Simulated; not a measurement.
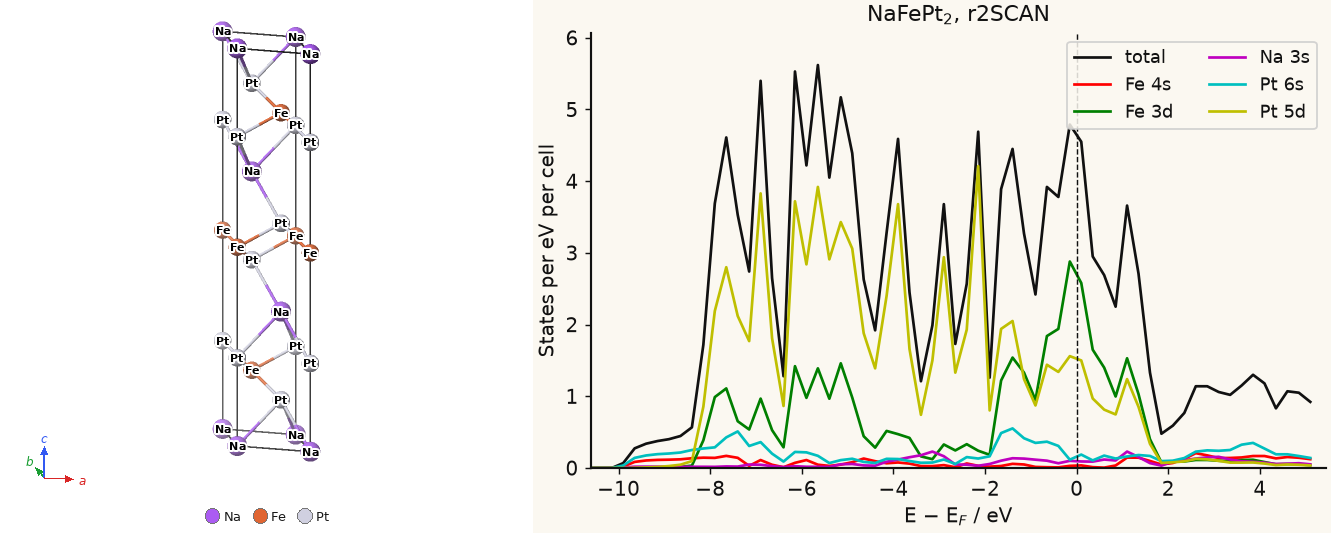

Figure made from data computed with an electronic-structure code.

Density of states, beside the structure. Energies are counted from the Fermi level. The partial curves are projected on Löwdin-orthogonalised atomic shells.

Input of the run:

```
crystal:
  lattice:
    - [0.889289, -3.171164, 0.0]
    - [0.0, 1.710269, -2.814619]
    - [5.209502, 3.171164, 0.0]
  atoms:
    - { symbol: Na, position: [0.0, 0.0, 0.0] }
    - { symbol: Fe, position: [0.5, 0.5, 0.5] }
    - { symbol: Pt, position: [0.222, 0.778, 0.666] }
    - { symbol: Pt, position: [0.778, 0.222, 0.334] }
  symmetry: { tolerance: 0.0003 }
kpoints:
  mp_grid: { grid: [10, 10, 10], shift: [0, 0, 0] }
magnetization:
  spin_polarized: false
scf:
  occupations: { method: fermi_dirac, width: 0.0584 }
  lower_state_search: "off"
  max_iter: 200
hamiltonian:
  pseudopotentials: { kind: paw }
  xc: r2scan
basis:
  ecutwfc: 500
  fft_grid_basis: typed
output:
  forces: true
  stress: true
  eigenvalues: true
  bader: true
  populations: true
  elf: true
  write_potential: true
  volumetric_format: npy
  dos:
    e_range: [-12, 8]
    de: 0.05
    projected: { site_lists: { Fe: [Fe], Na: [Na], Pt: [Pt] } }
checkpoint:
  read: saved_state
```

Q: Metal or insulator, and how many states lie at the Fermi level?

A: It is a metal. The density of states at the Fermi level is about 4.7 per eV and cell (mean within 0.25 eV), or 1.2 per atom.

Q: Where is the centre of the Fe 3d band?

A: Over the range shown, the centre of the Fe 3d weight lies 2.4 eV below the Fermi level, and about 70 % of the shell is filled.

The run has no spin polarisation, so a magnetic state may lie lower. The structure was built from a prototype or by substitution, so it need not be a known phase. The atoms aren't at rest in this cell (largest force 8.2 eV/Å), so the relaxed material can differ. The cell is at 86 GPa in this functional. Spin-orbit coupling is left out, which matters for Pt.

Cost: the run behind this (4 atoms in its input) took 46 s of wall time on one thread (processor not recorded). The program was a development build.
